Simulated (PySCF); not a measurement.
C₄H₉NOSi: NMR shielding calculation

- system: C₄H₉NOSi
- method: GIAO BP86/pcSseg-1 NMR shielding, non-relativistic, IEF-PCM cyclohexane (PySCF 2.14.0)

The geometry comes from this level: GFN2-xTB. Figures and captions count atoms from 1; the log counts them from 0 in places.

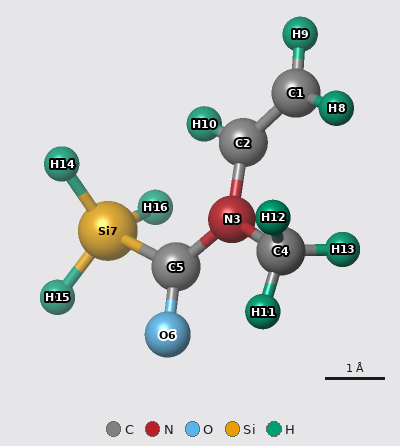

**Figure 1.** The input geometry (ball-and-stick view, seen at a tilt; atoms are numbered from 1 in the order of the input).

Input:
```
{"job": {"kind": "nmr", "xc": "BP86", "basis": "pcSseg-1", "solvent": "cyclohexane", "pop": false}, "charge": 0, "multiplicity": 1}
C      1.997101     1.204363    -0.251793
C      0.717254     0.852057    -0.244398
N      0.230546    -0.433387    -0.106476
C      1.173419    -1.523380     0.045428
C     -1.108243    -0.716049    -0.107695
O     -1.499085    -1.867882     0.016484
Si    -2.444011     0.651611    -0.301026
H      2.806602     0.505550    -0.148343
H      2.270034     2.237046    -0.365820
H     -0.054366     1.601659    -0.352661
H      0.596991    -2.442987     0.136684
H      1.777563    -1.380876     0.942661
H      1.825075    -1.586223    -0.827298
H     -2.315182     1.611625     0.799581
H     -3.725424    -0.037126    -0.252415
H     -2.255873     1.332942    -1.585574
```

The first line tells a small driver script what to run in PySCF; the rest is the geometry in Å.

Launched with:
```bash
OMP_NUM_THREADS=1 python <driver script> task.json out
```

Output:
```
coarse grid: 13696 points
cycle   1  E = -577.0291360277  dE =  8.025e-01  |g| = 9.535e-01  |ddm| = 3.613e+00
cycle   2  E = -575.4761871301  dE =  1.553e+00  |g| = 2.719e+00  |ddm| = 4.006e+00
cycle   3  E = -577.1735473999  dE = -1.697e+00  |g| = 3.890e-01  |ddm| = 3.687e+00
cycle   4  E = -577.2009045301  dE = -2.736e-02  |g| = 2.202e-01  |ddm| = 5.279e-01
cycle   5  E = -577.2114047612  dE = -1.050e-02  |g| = 8.358e-02  |ddm| = 2.346e-01
cycle   6  E = -577.2131175676  dE = -1.713e-03  |g| = 2.469e-02  |ddm| = 9.472e-02
cycle   7  E = -577.2132631135  dE = -1.455e-04  |g| = 1.116e-02  |ddm| = 2.946e-02
cycle   8  E = -577.2132908337  dE = -2.772e-05  |g| = 2.345e-03  |ddm| = 8.655e-03
cycle   9  E = -577.2132920131  dE = -1.179e-06  |g| = 5.844e-04  |ddm| = 2.512e-03
final grid: 127312 points
cycle  10  E = -577.2825114948  dE = -4.396e-05  |g| = 8.686e-03  |ddm| = 3.714e-02
cycle  11  E = -577.2824113094  dE =  1.002e-04  |g| = 2.369e-02  |ddm| = 2.368e-02
cycle  12  E = -577.2825240170  dE = -1.127e-04  |g| = 3.455e-03  |ddm| = 2.007e-02
cycle  13  E = -577.2825265585  dE = -2.541e-06  |g| = 5.818e-04  |ddm| = 2.780e-03
cycle  14  E = -577.2825266212  dE = -6.274e-08  |g| = 3.233e-04  |ddm| = 7.684e-04
cycle  15  E = -577.2825266500  dE = -2.883e-08  |g| = 5.393e-05  |ddm| = 3.248e-04
cycle  16  E = -577.2825266506  dE = -6.216e-10  |g| = 2.333e-05  |ddm| = 6.047e-05
```

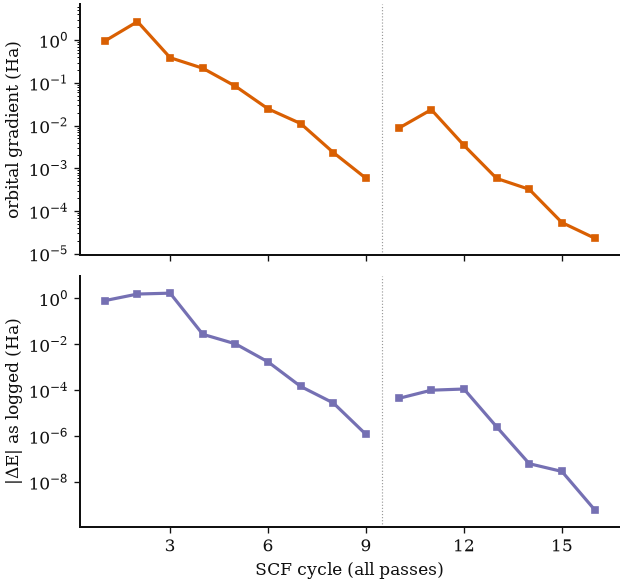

**Figure 2.** Convergence of the self-consistent field: orbital gradient and size of the energy change against the SCF cycle. The dotted line marks the change from a coarse to the final integration grid. The first 9 cycles use a coarse grid, the final grid takes over at cycle 10, and the field converges after 16 cycles in all.

```
converged SCF energy = -577.2825266506

GIAO shielding tensors (ppm)
atom      isotropic    diamagn.    paramagn.     s11        s22        s33       span
  0 C       88.956     255.035    -166.078      9.274     88.157    169.437    160.162
  1 C       42.237     256.649    -214.412    -56.961     57.059    126.612    183.573
  2 N       68.109     334.413    -266.304    -43.468     99.639    148.155    191.623
  3 C      155.686     247.958     -92.272    124.363    165.838    176.857     52.494
  4 C        4.045     249.167    -245.121    -73.649      8.441     77.344    150.993
  5 O     -193.272     401.695    -594.967   -641.924   -217.068    279.177    921.101
  6 Si     420.593     881.154    -460.561    363.937    438.448    459.396     95.459
  7 H       27.085      32.308      -5.224     24.673     25.175     31.406      6.733
  8 H       27.239      29.847      -2.608     25.448     26.160     30.108      4.661
  9 H       24.889      34.319      -9.430     21.761     23.051     29.855      8.094
 10 H       26.623      31.205      -4.583     21.335     27.807     30.726      9.391
 11 H       29.419      30.979      -1.560     25.412     27.088     35.757     10.345
 12 H       29.419      30.485      -1.066     25.413     27.094     35.749     10.336
 13 H       27.053      29.750      -2.697     23.521     26.628     31.009      7.489
 14 H       27.667      28.756      -1.089     24.140     26.369     32.492      8.352
 15 H       27.051      29.516      -2.465     23.521     26.624     31.009      7.488
```

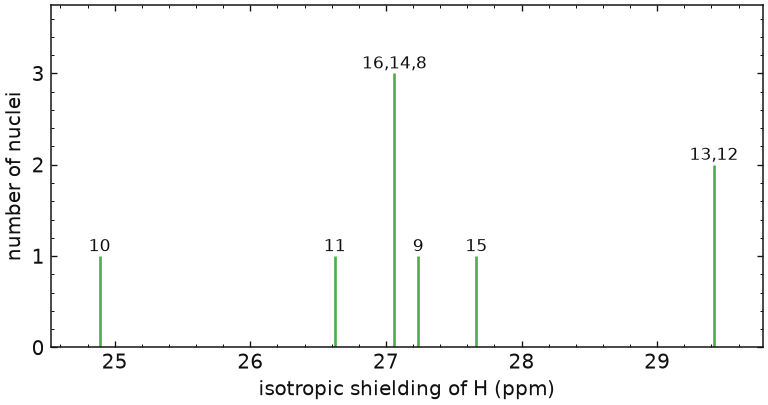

**Figure 3.** Isotropic shieldings of the hydrogen nuclei in this fixed geometry, labelled by atom number; shielding grows to the right, so chemical shift grows to the left. The least shielded is H10 (24.9 ppm), the most shielded H12 (29.4 ppm).

Summary:

| quantity | value |
| --- | --- |
| outcome | converged |
| total energy | −577.282527 hartree |
| HOMO | −5.73 eV |
| LUMO | −1.70 eV |
| dipole moment | 2.67 D |
| isotropic shielding, C | 4.0 to 155.7 ppm |
| isotropic shielding, N | 68.1 ppm |
| isotropic shielding, O | −193.3 ppm |
| isotropic shielding, Si | 420.6 ppm |
| isotropic shielding, H | 24.9 to 29.4 ppm |
| hardware | 1 CPU thread, shared host |
| wall time | 15 s |
| peak memory | 0.7 GiB |

Hardware: one thread of AMD EPYC 7R13. The machine was shared with other jobs.
